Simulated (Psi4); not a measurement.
**One shape, several levels: C3H4N2 (imidazole)**

We compute a comparison of 4 runs (B3LYP/6-31G*, BLYP/def2-SVP, PBE/def2-SVP, revPBE/def2-SVP) of C3H4N2 (imidazole). 

Program for the calculation: Psi4 1.11.

## (1) The structure to begin with

C3H4N2: 9 atoms, total charge 0, spin state singlet. SMILES: `c1c[nH]cn1`. The C2–H7 distance was set to 1.400 Å, away from the relaxed value.

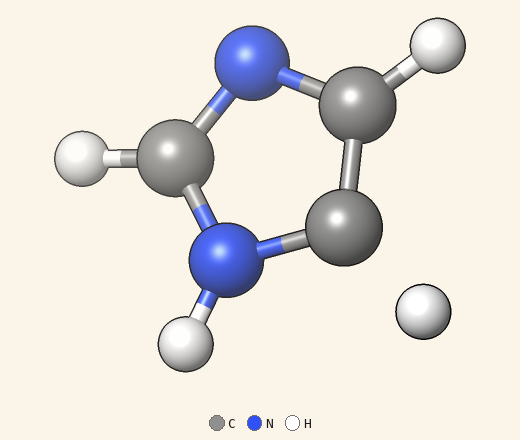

Viewed from a chosen angle; carbon grey, nitrogen blue, hydrogen white.

## (2) Energy and forces at B3LYP/6-31G(d) (spherical functions) (run 1)

The input, job.py:

```python
import psi4

psi4.set_memory('2200 MB')
psi4.set_num_threads(1)
psi4.core.set_output_file('c3h4n2.out', False)

m = psi4.geometry("""
0 1
C
C 1 1.365305
N 2 1.368629 1 105.06607
C 3 1.355261 2 107.35053 1 -0.00015
N 4 1.306562 3 111.60521 2 -5e-05
H 1 1.078895 2 127.84913 3 -179.99945
H 2 1.4002 1 132.54739 6 -0.00104
H 3 1.004409 4 126.41978 5 179.99949
H 4 1.079825 5 125.93693 1 -179.99883
symmetry c1
no_reorient
no_com
""")

options = {'basis': '6-31G*', 'puream': True, 'e_convergence': 1e-09, 'd_convergence': 1e-08, 'scf_type': 'pk', 'dft_radial_points': 99, 'dft_spherical_points': 590}
psi4.set_options(options)

e_tot, wfn = psi4.gradient('b3lyp', return_wfn=True)
psi4.oeprop(wfn, 'MULLIKEN_CHARGES', 'MAYER_INDICES', 'WIBERG_LOWDIN_INDICES', title='B3LYP')
print('gradient / Eh bohr^-1')
print(e_tot.np.round(6))
print(f'energy = {wfn.energy():.10f} Eh')
for k, v in sorted(psi4.core.scalar_variables().items()):
    print(f'{k:45s} {v:18.10f}')
```

Command:

```bash
$ python job.py
```

c3h4n2.out:

```text
[...]
  Running in c1 symmetry.
[...]
  Nuclear repulsion =  162.854053867433606
[...]
  Multiplicity = 1
[...]
  Nalpha       = 18
  Nbeta        = 18
[...]
    Number of basis functions: 78
[...]
   @RKS iter   1:  -225.87157030070310    9.11474e-02   9.41785e-03 DIIS/ADIIS
[...]
   @RKS iter  13:  -226.16935251383461   -8.52651e-13   1.64352e-09 DIIS
[...]
  @RKS Final Energy:  -226.16935251383461
   => Energetics <=
    Nuclear Repulsion Energy =            162.8540538674336062
    One-Electron Energy =                -627.3841736151464374
    Two-Electron Energy =                 263.8950405089235574
    DFT Exchange-Correlation Energy =     -25.5342732750453223
    Empirical Dispersion Energy =           0.0000000000000000
    VV10 Nonlocal Energy =                  0.0000000000000000
    Total Energy =                       -226.1693525138346104
[...]
  -Total Gradient:
     Atom            X                  Y                   Z
    ------   -----------------  -----------------  -----------------
       1        0.000000301169    -0.012598760560     0.004585052958
       2       -0.000002625818    -0.074799008450    -0.064998343393
       3       -0.000000189683     0.001063591816    -0.014549428917
       4       -0.000000095467     0.010293011615     0.001080222754
       5       -0.000000722265     0.001204403579     0.011594992640
       6        0.000000305500    -0.001322907646     0.001314728069
       7        0.000002429934     0.073174570987     0.065697795760
       8       -0.000000149742     0.001210194371    -0.004485086960
       9        0.000000746339     0.001773196163    -0.000243646130
[...]
```

Standard output:

```text
gradient / Eh bohr^-1
[[ 0.0000e+00 -1.2599e-02  4.5850e-03]
 [-3.0000e-06 -7.4799e-02 -6.4998e-02]
 [-0.0000e+00  1.0640e-03 -1.4549e-02]
 [-0.0000e+00  1.0293e-02  1.0800e-03]
 [-1.0000e-06  1.2040e-03  1.1595e-02]
 [ 0.0000e+00 -1.3230e-03  1.3150e-03]
 [ 2.0000e-06  7.3175e-02  6.5698e-02]
 [-0.0000e+00  1.2100e-03 -4.4850e-03]
 [ 1.0000e-06  1.7730e-03 -2.4400e-04]]
energy = -226.1693525138 Eh
CURRENT ENERGY                                   -226.1693525138
CURRENT REFERENCE ENERGY                         -226.1693525138
DD SOLVATION ENERGY                                 0.0000000000
DFT FUNCTIONAL TOTAL ENERGY                      -226.1693525138
DFT TOTAL ENERGY                                 -226.1693525138
DFT VV10 ENERGY                                     0.0000000000
DFT XC ENERGY                                     -25.5342732750
GRID ELECTRONS ALPHA                               18.0000000577
GRID ELECTRONS BETA                                18.0000000577
GRID ELECTRONS TOTAL                               36.0000001154
NUCLEAR REPULSION ENERGY                          162.8540538674
ONE-ELECTRON ENERGY                              -627.3841736151
PCM POLARIZATION ENERGY                             0.0000000000
PE ENERGY                                           0.0000000000
SCF ITERATION ENERGY                             -226.1693525138
SCF ITERATIONS                                     13.0000000000
SCF TOTAL ENERGY                                 -226.1693525138
TWO-ELECTRON ENERGY                               263.8950405089
XC GRID RADIAL POINTS                              99.0000000000
XC GRID SPHERICAL POINTS                          590.0000000000
XC GRID TOTAL POINTS                           490275.0000000000
```

Wall time 15 s (1 thread of Intel Xeon 6975P-C (Granite Rapids), shared host); peak memory 1.3 GiB.

## (3) A single-point energy at BLYP/def2-SVP (run 2)

The input, calc.inp:

```
memory 2200 mb

molecule {
  C     -0.235864     1.210060    -0.258763
  C      0.471106     0.066530    -0.496653
  N     -0.033924    -0.853240     0.382047
  C     -1.005234    -0.236830     1.098517
  N     -1.152414     1.009890     0.736397
  H     -0.134354     2.165350    -0.749813
  H      1.499340    -0.241150    -1.395890
  H      0.261976    -1.808370     0.476957
  H     -1.568804    -0.744240     1.867247
  symmetry c1
  no_reorient
  no_com
}

set basis def2-SVP
set puream true
set e_convergence 1e-09
set d_convergence 1e-08
set scf_type pk
set dft_radial_points 99
set dft_spherical_points 590

E, wfn = energy("blyp", return_wfn=True)
```

Command:

```bash
$ psi4 -i calc.inp -o calc.out -n 1
```

calc.out:

```text
[...]
  Running in c1 symmetry.
[...]
  Nuclear repulsion =  162.854027649755665
[...]
  Multiplicity = 1
[...]
  Nalpha       = 18
  Nbeta        = 18
[...]
    Number of basis functions: 90
[...]
   @RKS iter   1:  -225.48007493837437    3.31536e-01   9.89892e-03 ADIIS/DIIS
[...]
   @RKS iter  13:  -225.93564202001454   -2.20268e-11   3.94119e-09 DIIS
[...]
  @RKS Final Energy:  -225.93564202001454
   => Energetics <=
    Nuclear Repulsion Energy =            162.8540276497556647
    One-Electron Energy =                -627.0681059756259401
    Two-Electron Energy =                 269.7153964146633598
    DFT Exchange-Correlation Energy =     -31.4369601088076323
    Empirical Dispersion Energy =           0.0000000000000000
    VV10 Nonlocal Energy =                  0.0000000000000000
    Total Energy =                       -225.9356420200145408
[...]
 Multipole Moments:
 ------------------------------------------------------------------------------------
     Multipole            Electronic (a.u.)      Nuclear  (a.u.)        Total (a.u.)
 ------------------------------------------------------------------------------------
 L = 1.  Multiply by 2.5417464519 to convert [e a0] to [Debye]
 Dipole X            :         24.9510912          -24.3135187            0.6375725
 Dipole Y            :        -13.9050120           12.6738262           -1.2311858
 Dipole Z            :        -19.1931558           19.0601840           -0.1329718
 Magnitude           :                                                    1.3928384
[...]
```

Run time: 14 s. Hardware: 1 thread of Intel Xeon 6975P-C (Granite Rapids), shared host; peak memory 0.93 GiB.

Run 3 isn't shown in full; the table further down has it.

## (4) The energy at revPBE/def2-SVP (run 4)

The input, input.json:

```json
{
  "schema_name": "qcschema_input",
  "schema_version": 1,
  "molecule": {
    "schema_name": "qcschema_molecule",
    "schema_version": 2,
    "symbols": ["C", "C", "N", "C", "N", "H", "H", "H", "H"],
    "geometry": [-0.44571836, 2.28668199, -0.4889912, 0.89026132, 0.12572348, -0.93853815, -0.06410707, -1.61238992, 0.7219642, -1.89961695, -0.44754384, 2.07589627, -2.17774684, 1.90841552, 1.39158865, -0.25389226, 4.09191846, -1.41694121, 2.83334197, -0.45570745, -2.6378498, 0.49506289, -3.41732403, 0.9013181, -2.9646099, -1.40640977, 3.52858544],
    "molecular_charge": 0,
    "molecular_multiplicity": 1,
    "fix_symmetry": "c1"
  },
  "driver": "energy",
  "model": {
    "method": "revpbe",
    "basis": "def2-SVP"
  },
  "keywords": {
    "puream": true,
    "e_convergence": 1e-09,
    "d_convergence": 1e-08,
    "scf_type": "pk",
    "dft_radial_points": 99,
    "dft_spherical_points": 590
  }
}
```

Command:

```bash
$ psi4 --qcschema input.json -n 1 --memory 2200MB
```

stdout:

```text
[...]
  Running in c1 symmetry.
[...]
  Nuclear repulsion =  162.854027723345979
[...]
  Multiplicity = 1
[...]
  Nalpha       = 18
  Nbeta        = 18
[...]
    Number of basis functions: 90
[...]
   @RKS iter   1:  -225.56978928345023    2.82820e-01   9.17668e-03 ADIIS/DIIS
[...]
   @RKS iter  13:  -225.96274963598540   -1.30171e-11   3.50883e-09 DIIS
[...]
  @RKS Final Energy:  -225.96274963598540
   => Energetics <=
    Nuclear Repulsion Energy =            162.8540277233459790
    One-Electron Energy =                -626.9727624616631374
    Two-Electron Energy =                 269.6063535390655943
    DFT Exchange-Correlation Energy =     -31.4503684367338749
    Empirical Dispersion Energy =           0.0000000000000000
    VV10 Nonlocal Energy =                  0.0000000000000000
    Total Energy =                       -225.9627496359854035
[...]
 Multipole Moments:
 ------------------------------------------------------------------------------------
     Multipole            Electronic (a.u.)      Nuclear  (a.u.)        Total (a.u.)
 ------------------------------------------------------------------------------------
 L = 1.  Multiply by 2.5417464519 to convert [e a0] to [Debye]
 Dipole X            :         -0.8306254            1.4773806            0.6467553
 Dipole Y            :          0.1216157           -1.3620403           -1.2404246
 Dipole Z            :          0.7782364           -0.9165905           -0.1383541
 Magnitude           :                                                    1.4057338
[...]
```

The result, in JSON:

```text
{
 "driver": "energy",
 "model": {
  "method": "revpbe",
  "basis": "def2-SVP"
 },
 "success": true,
 "return_result": -225.9627496359854,
 "properties": {
  "calcinfo_nbasis": 90,
  "calcinfo_nmo": 90,
  "calcinfo_nalpha": 18,
  "calcinfo_nbeta": 18,
  "calcinfo_natom": 9,
  "nuclear_repulsion_energy": 162.85402772334598,
  "return_energy": -225.9627496359854,
  "scf_one_electron_energy": -626.9727624616631,
  "scf_two_electron_energy": 269.6063535390656,
  "scf_xc_energy": -31.450368436733875,
  "scf_dipole_moment": [0.6467552899109074, -1.2404246000904586, -0.1383541154460015],
  "scf_total_energy": -225.9627496359854,
  "scf_iterations": 13
 }
}
```

Run time: 16 s. Hardware: 1 thread of Intel Xeon 6975P-C (Granite Rapids), shared host; peak memory 0.93 GiB.

## (5) Overview of the runs

| run | level | task | properties | energy (Eh) | dipole moment (D) | HOMO energy (eV) | LUMO energy (eV) | wall time |
| --- | --- | --- | --- | --- | --- | --- | --- | --- |
| 1 | B3LYP/6-31G* (spherical functions) | gradient | (mulliken, mayer, wiberg) | -226.169353 | 3.62 | -6.17 | 0.90 | 15 s |
| 2 | BLYP/def2-SVP | energy | – | -225.935642 | 3.54 | -5.36 | -0.19 | 14 s |
| 3 | PBE/def2-SVP | energy | – | -225.748951 | 3.60 | -5.57 | -0.23 | 16 s |
| 4 | revPBE/def2-SVP | energy | – | -225.962750 | 3.57 | -5.53 | -0.20 | 16 s |

## (6) Results

| quantity | value |
| --- | --- |
| run 4: total energy | -225.96275 Eh |
| run 4: dipole moment | 3.57 D |
| run 4: HOMO energy | -5.53 eV |
| run 4: LUMO energy | -0.20 eV |
| run 4: HOMO–LUMO gap | 5.33 eV |

**Reading.** The dipole moment (its size) runs from 3.54 D (BLYP/def2-SVP) to 3.62 D (B3LYP/6-31G*). The two ends differ in method and basis. The HOMO–LUMO gap runs from 5.17 eV (BLYP/def2-SVP) to 7.07 eV (B3LYP/6-31G*). Totals of different functionals can't be ranked against each other. All runs together took 62 s, the longest 16 s.
